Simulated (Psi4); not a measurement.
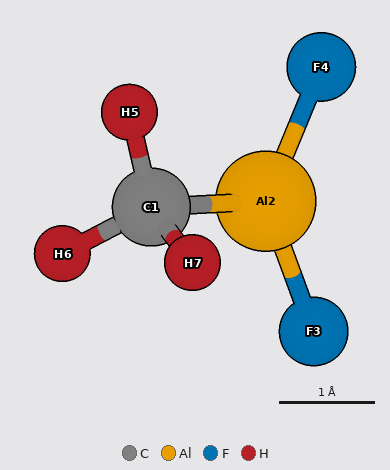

*The structure as given in the input (ball-and-stick view, seen at a tilt; atoms are numbered from 1 in the order of the input). Sticks mark near contacts.*

CH₃AlF₂: excited-state calculation

The run: excited-state calculation of CH₃AlF₂, SMILES [CH3][Al]([F])[F]. Method and program: TDA (PBE0)/aug-cc-pVDZ, RKS (Psi4 1.11).

The geometry comes from this level: PBE0-D4/def2-TZVP.

The input (job.py)
```python
import psi4

psi4.set_memory(1600000000)
psi4.set_num_threads(1)
psi4.set_output_file('psi4.out', False)

molecule = psi4.geometry("""
0 1
C     -0.253600     0.825900    -0.238700
Al     0.293100    -0.956200     0.245500
F      1.513200    -1.219500     1.315500
F     -0.423400    -2.297600    -0.378600
H     -1.075800     0.816000    -0.956100
H     -0.573400     1.384500     0.645100
H      0.581100     1.378900    -0.678200
symmetry c1
""")

psi4.set_options({
    'basis': 'aug-cc-pVDZ',
    'reference': 'rks',
    'puream': True,
    'scf_type': 'pk',
    'dft_radial_points': 150,
    'dft_spherical_points': 974,
    'save_jk': True,
})

from psi4.driver.procrouting.response.scf_response import tdscf_excitations
E, wfn = psi4.energy("PBE0", return_wfn=True)
states = tdscf_excitations(wfn, states=4, tda=True)
for k, s in enumerate(states, 1):
    print(f"root {k}: {s['EXCITATION ENERGY'] * 27.211386:.4f} eV  f = {s['OSCILLATOR STRENGTH (LEN)']:.4f}  {s['SYMMETRY']}")
print(f'total energy {E:.8f} hartree = {E * 27.211386:.5f} eV')
for k, v in sorted(psi4.core.scalar_variables().items()):
    print(f'{k:45s} {v:18.10f}')
```

Launch command:
```bash
python job.py
```

Log
```
Psi4 1.11 release

   => Loading Basis Set <=

    Name: AUG-CC-PVDZ
    Role: ORBITAL
    Keyword: BASIS

         ---------------------------------------------------------
                                   SCF
                              RKS Reference
                        1 Threads,   1525 MiB Core
         ---------------------------------------------------------

  ==> Geometry <==

    Molecular point group: c1
    Full point group: C1

    Geometry (in Angstrom), charge = 0, multiplicity = 1:

       Center              X                  Y                   Z               Mass
    ------------   -----------------  -----------------  -----------------  -----------------
         C           -0.559756670031     1.814637781628    -0.495722041782    12.000000000000
         AL          -0.013056670031     0.032537781628    -0.011522041782    26.981538530000
         F            1.207043329969    -0.230762218372     1.058477958218    18.998403162730
         F           -0.729556670031    -1.308862218372    -0.635622041782    18.998403162730
         H           -1.381956670031     1.804737781628    -1.213122041782     1.007825032230
         H           -0.879556670031     2.373237781628     0.388077958218     1.007825032230
         H            0.274943329969     2.367637781628    -0.935222041782     1.007825032230

  Running in c1 symmetry.

  Rotational constants: A =      0.21877  B =      0.18530  C =      0.10222 [cm^-1]
  Rotational constants: A =   6558.43993  B =   5555.24788  C =   3064.33476 [MHz]
  Nuclear repulsion =  156.129290440206518

  Charge       = 0
  Multiplicity = 1
  Electrons    = 40
  Nalpha       = 20
  Nbeta        = 20

  ==> Algorithm <==

  SCF Algorithm Type is PK.
  DIIS enabled.
  MOM disabled.
  Fractional occupation disabled.
  Guess Type is SAD.
  Energy threshold   = 1.00e-06
  Density threshold  = 1.00e-06
  Integral threshold = 1.00e-12

  ==> Primary Basis <==

  Basis Set: AUG-CC-PVDZ
    Blend: AUG-CC-PVDZ
    Number of shells: 53
    Number of basis functions: 123
    Number of Cartesian functions: 131
    Spherical Harmonics?: true
    Max angular momentum: 2

  ==> DFT Potential <==

   => LibXC <=

    Version 7.1.2

   => Composite Functional: PBE0 <=

    PBE0 Hyb-GGA Exchange-Correlation Functional

    Deriv               =              1
    GGA                 =           TRUE
    Meta                =          FALSE

    Exchange Hybrid     =           TRUE
    MP2 Hybrid          =          FALSE

   => Exchange Functionals <=

    0.7500   Perdew, Burke & Ernzerhof

   => Exact (HF) Exchange <=

    0.2500               HF

   => Correlation Functionals <=

    1.0000   Perdew, Burke & Ernzerhof

   => LibXC Density Thresholds  <==

    XC_HYB_GGA_XC_PBEH:  1.00E-15

   => Molecular Quadrature <=

    Radial Scheme          =       TREUTLER
    Pruning Scheme         =           NONE
    Nuclear Scheme         =       TREUTLER

    Blocking Scheme        =         OCTREE
    BS radius alpha        =              1
    Pruning alpha          =              1
    Radial Points          =            150
    Spherical Points       =            974
    Total Points           =         979763
    Total Blocks           =           6625
    Max Points             =            256
    Max Functions          =            123
    Weights Tolerance      =       1.00E-15

  ==> Integral Setup <==

  Using in-core PK algorithm.
   Calculation information:
      Number of atoms:                   7
      Number of AO shells:              53
      Number of primitives:            149
      Number of atomic orbitals:       131
      Number of basis functions:       123

      Integral cutoff                 1.00e-12
      Number of threads:                 1

  Performing in-core PK
  Using 58163502 doubles for integral storage.
  We computed 1006798 shell quartets total.
  Whereas there are 1024596 unique shell quartets.

  ==> DiskJK: Disk-Based J/K Matrices <==

    J tasked:                  Yes
    K tasked:                  Yes
    wK tasked:                  No
    Memory [MiB]:             1029
    Schwarz Cutoff:          1E-12

  Cached 3.7% of DFT collocation blocks in 0.109 [GiB].

  Minimum eigenvalue in the overlap matrix is 6.1622953993E-04.
  Reciprocal condition number of the overlap matrix is 6.5768475007E-05.
    Using symmetric orthogonalization.

  ==> Pre-Iterations <==

  SCF Guess: Superposition of Atomic Densities via on-the-fly atomic UHF (no occupation information).

   -------------------------
    Irrep   Nso     Nmo
   -------------------------
     A        123     123
   -------------------------
    Total     123     123
   -------------------------

  ==> Iterations <==

                        Total Energy        Delta E     RMS |[F,P]|

   @RKS iter SAD:  -480.87211021380057   -4.80872e+02   0.00000e+00
   @RKS iter   1:  -481.45033004139901   -5.78220e-01   7.85740e-03 DIIS/ADIIS
   @RKS iter   2:  -481.19558296662825    2.54747e-01   1.00119e-02 DIIS/ADIIS
   @RKS iter   3:  -481.85213127964931   -6.56548e-01   1.04738e-03 DIIS/ADIIS
   @RKS iter   4:  -481.85666344894452   -4.53217e-03   4.88372e-04 DIIS/ADIIS
   @RKS iter   5:  -481.85833669662031   -1.67325e-03   3.26517e-05 DIIS
   @RKS iter   6:  -481.85834423782779   -7.54121e-06   6.30261e-06 DIIS
   @RKS iter   7:  -481.85834453322883   -2.95401e-07   1.08215e-06 DIIS
   @RKS iter   8:  -481.85834454199244   -8.76361e-09   1.70393e-07 DIIS
  Energy and wave function converged.

  ==> Post-Iterations <==

   Electrons on quadrature grid:
      Ntotal   =   40.0000000290 ; deviation = 2.903e-08

    Orbital Energies [Eh]
    ---------------------

    Doubly Occupied:

       1A    -56.213786     2A    -24.761289     3A    -24.760975
       4A    -10.232974     5A     -4.227229     6A     -2.761167
       7A     -2.756382     8A     -2.753741     9A     -1.190613
      10A     -1.181967    11A     -0.725823    12A     -0.500316
      13A     -0.463786    14A     -0.440738    15A     -0.439112
      16A     -0.431398    17A     -0.425621    18A     -0.422163
      19A     -0.410166    20A     -0.345309

    Virtual:

      21A     -0.033366    22A     -0.014944    23A      0.012959
      24A      0.019020    25A      0.028318    26A      0.042203
      27A      0.048389    28A      0.051083    29A      0.065510
      30A      0.081217    31A      0.087591    32A      0.088186
      33A      0.096984    34A      0.128830    35A      0.133138
      36A      0.140424    37A      0.145390    38A      0.151741
      39A      0.160699    40A      0.192547    41A      0.196465
      42A      0.216831    43A      0.251845    44A      0.265998
      45A      0.269352    46A      0.283462    47A      0.284198
      48A      0.311500    49A      0.311733    50A      0.316545
      51A      0.324094    52A      0.327966    53A      0.340047
      54A      0.360545    55A      0.362202    56A      0.402143
      57A      0.410624    58A      0.414938    59A      0.428490
      60A      0.458964    61A      0.460583    62A      0.462979
      63A      0.529440    64A      0.530969    65A      0.537082
      66A      0.565566    67A      0.589963    68A      0.599638
      69A      0.610914    70A      0.650165    71A      0.698727
      72A      0.702838    73A      0.767748    74A      0.842503
      75A      0.846782    76A      0.880331    77A      0.901765
      78A      1.115563    79A      1.128186    80A      1.145596
      81A      1.152237    82A      1.219548    83A      1.226453
      84A      1.241969    85A      1.293371    86A      1.362471
      87A      1.378025    88A      1.378845    89A      1.382384
      90A      1.468933    91A      1.485437    92A      1.525611
      93A      1.559356    94A      1.560571    95A      1.625286
      96A      1.628544    97A      1.715462    98A      1.786381
      99A      1.833096   100A      1.849870   101A      1.867708
     102A      1.936268   103A      1.946461   104A      1.988462
     105A      2.031391   106A      2.135336   107A      2.241939
     108A      2.278961   109A      2.506414   110A      2.608402
     111A      2.611635   112A      2.689485   113A      2.793583
     114A      4.455610   115A      4.484077   116A      4.511570
     117A      4.526108   118A      4.610480   119A      4.613900
     120A      4.617912   121A      4.626756   122A      4.648132
     123A      4.776998

    Final Occupation by Irrep:
              A
    DOCC [    20 ]
    NA   [    20 ]
    NB   [    20 ]

  @RKS Final Energy:  -481.85834454199244

   => Energetics <=

    Nuclear Repulsion Energy =            156.1292904402065176
    One-Electron Energy =                -980.3764145302941415
    Two-Electron Energy =                 377.1356295295280461
    DFT Exchange-Correlation Energy =     -34.7468499814328666
    Empirical Dispersion Energy =           0.0000000000000000
    VV10 Nonlocal Energy =                  0.0000000000000000
    Total Energy =                       -481.8583445419924374

Computation Completed

Properties will be evaluated at   0.000000,   0.000000,   0.000000 [a0]

Properties computed using the SCF density matrix

 Multipole Moments:

 ------------------------------------------------------------------------------------
     Multipole            Electronic (a.u.)      Nuclear  (a.u.)        Total (a.u.)
 ------------------------------------------------------------------------------------

 L = 1.  Multiply by 2.5417464519 to convert [e a0] to [Debye]
 Dipole X            :          2.0313785           -2.3006788           -0.2693003
 Dipole Y            :         -6.6902636            7.5585478            0.8682842
 Dipole Z            :          1.7998239           -2.0384129           -0.2385891
 Magnitude           :                                                    0.9398749

 ------------------------------------------------------------------------------------

	total time  =         31 seconds =       0.52 minutes

******************************************************************************************
**********                               WARNING                                **********
**********       The names of excited state variables changed between 1.5       **********
**********     and 1.6. For a quick solution, remove the symmetry specifier     **********
**********   from the variable name. For full details, see 'Notes on Psivars'   **********
**********                        in the documentation.                         **********
******************************************************************************************

         ---------------------------------------------------------
                         TDSCF excitation energies
         ---------------------------------------------------------

  ==> Options <==

     Residual threshold  : 1.0000e-04
     Initial guess       : denominators
     Reference           : RHF
     Solver type         : TDA (Davidson)

  ==> Requested Excitations <==

      4 singlet states with A symmetry

  ==> Seeking the lowest 4 singlet states with A symmetry

                         Generalized Davidson Solver

  ==> Options <==

    Max number of iterations        = 60
    Eigenvector tolerance           = 1.0000e-04
    Max number of expansion vectors = 800

  => Iterations <=
                           Max[D[value]]     Max[|R|]   # vectors
  DavidsonSolver iter   1:   3.32033e-01  6.64239e-02     16
  DavidsonSolver iter   2:   6.34440e-03  2.18049e-02     20
  DavidsonSolver iter   3:   4.25903e-04  4.39015e-03     24
  DavidsonSolver iter   4:   6.35927e-05  2.06458e-03     28
  DavidsonSolver iter   5:   5.62698e-06  5.45197e-04     32
  DavidsonSolver iter   6:   3.54402e-07  1.30686e-04     35
  DavidsonSolver iter   7:   2.09691e-08  7.18952e-05     37      Converged

******************************************************************************************
**********                               WARNING                                **********
**********  Length-gauge rotatory strengths are **NOT** gauge-origin invariant  **********
******************************************************************************************

                                    Excitation Energy         Total Energy        Oscillator Strength             Rotatory Strength
     #   Sym: GS->ES (Trans)        au              eV              au          au (length)    au (velocity)    au (length)    au (velocity)
    ---- -------------------- --------------- --------------- --------------- --------------- --------------- --------------- ---------------
     1        A->A (1 A)       0.27389         7.45297        -481.58445       0.2169          0.1860          0.0000          0.0000
     2        A->A (1 A)       0.28165         7.66398        -481.57670       0.0589          0.0052          0.0000          0.0000
     3        A->A (1 A)       0.32460         8.83285        -481.53374       0.0032          0.0015          0.0000          0.0000
     4        A->A (1 A)       0.32525         8.85053        -481.53309       0.0028          0.0018          0.0000          0.0000

Contributing excitations
Only contributions with abs(coeff) > 1.00e-01 will be printed:

Excited State    1 (1 A):   0.27389 au   166.36 nm f = 0.2169
  Sums of squares: Xssq =  1.000000e+00
     20a  ->  21a    -0.985600 (97.141%)

Excited State    2 (1 A):   0.28165 au   161.78 nm f = 0.0589
  Sums of squares: Xssq =  1.000000e+00
     20a  ->  22a     0.983763 (96.779%)

Excited State    3 (1 A):   0.32460 au   140.37 nm f = 0.0032
  Sums of squares: Xssq =  1.000000e+00
     19a  ->  21a    -0.544468 (29.645%)
     20a  ->  23a    -0.786034 (61.785%)
     20a  ->  24a    -0.139874 ( 1.956%)
     20a  ->  26a    -0.121203 ( 1.469%)

Excited State    4 (1 A):   0.32525 au   140.09 nm f = 0.0028
  Sums of squares: Xssq =  1.000000e+00
     19a  ->  21a    -0.765954 (58.668%)
     19a  ->  23a     0.102488 ( 1.050%)
     20a  ->  23a     0.562403 (31.630%)
     20a  ->  24a    -0.196108 ( 3.846%)

******************************************************************************************
**********                               WARNING                                **********
**********       The names of excited state variables changed between 1.5       **********
**********     and 1.6. For a quick solution, remove the symmetry specifier     **********
**********   from the variable name. For full details, see 'Notes on Psivars'   **********
**********                        in the documentation.                         **********
******************************************************************************************
```

Standard output
```
root 1: 7.4530 eV  f = 0.2169  A
root 2: 7.6640 eV  f = 0.0589  A
root 3: 8.8329 eV  f = 0.0032  A
root 4: 8.8505 eV  f = 0.0028  A
total energy -481.85834454 hartree = -13112.03341 eV
CURRENT ENERGY                                   -481.8583445420
CURRENT REFERENCE ENERGY                         -481.8583445420
DD SOLVATION ENERGY                                 0.0000000000
DFT FUNCTIONAL TOTAL ENERGY                      -481.8583445420
DFT TOTAL ENERGY                                 -481.8583445420
DFT VV10 ENERGY                                     0.0000000000
DFT XC ENERGY                                     -34.7468499814
GRID ELECTRONS ALPHA                               20.0000000145
GRID ELECTRONS BETA                                20.0000000145
GRID ELECTRONS TOTAL                               40.0000000290
NUCLEAR REPULSION ENERGY                          156.1292904402
ONE-ELECTRON ENERGY                              -980.3764145303
PCM POLARIZATION ENERGY                             0.0000000000
PE ENERGY                                           0.0000000000
SCF ITERATION ENERGY                             -481.8583445420
SCF ITERATIONS                                      8.0000000000
SCF TOTAL ENERGY                                 -481.8583445420
TWO-ELECTRON ENERGY                               377.1356295295
XC GRID RADIAL POINTS                             150.0000000000
XC GRID SPHERICAL POINTS                          974.0000000000
XC GRID TOTAL POINTS                           979763.0000000000
```

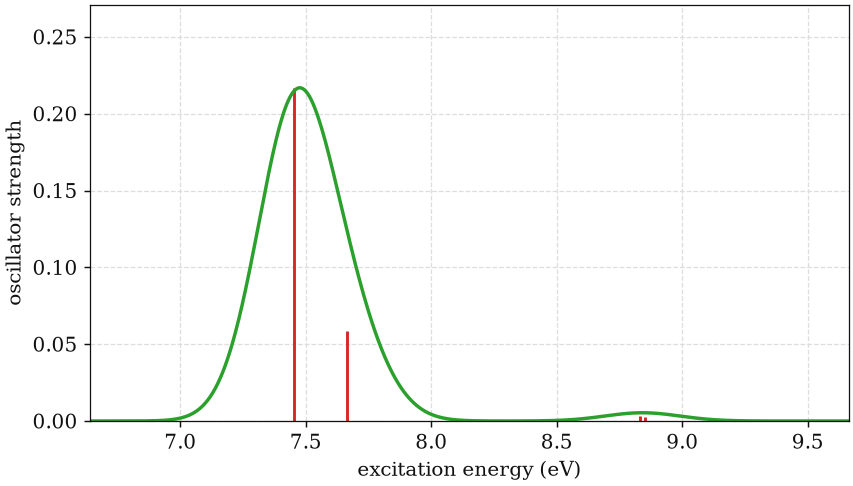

*Computed excitations as sticks (degenerate states added up, dark ones marked on the axis), with a Gaussian envelope of 0.35 eV full width at half maximum, scaled to the tallest.*

Of the 4 states the lowest lies at 7.45 eV (f = 0.217); the strongest line is at 7.45 eV, or 166 nm (f = 0.217).

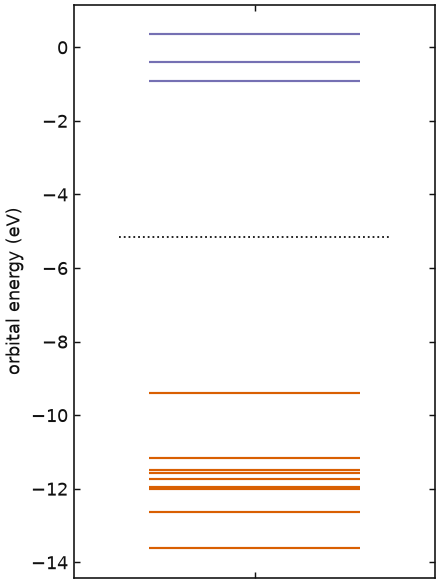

*Orbital energies near the frontier; the dotted line parts filled from empty levels, and levels within 0.02 eV of each other stand side by side.*

Highest filled −9.40 eV, lowest empty −0.91 eV, 8.49 eV apart.

Key numbers

```csv
quantity,value
outcome,converged
total energy,−481.858345 hartree
basis functions,123
HOMO,−9.40 eV
LUMO,−0.91 eV
dipole moment,2.39 D
lowest excitation,7.45 eV
hardware,"1 thread of Intel Xeon (Granite Rapids), 12 GiB of memory available, shared host"
wall time,1.8 min
peak memory,0.94 GiB
```
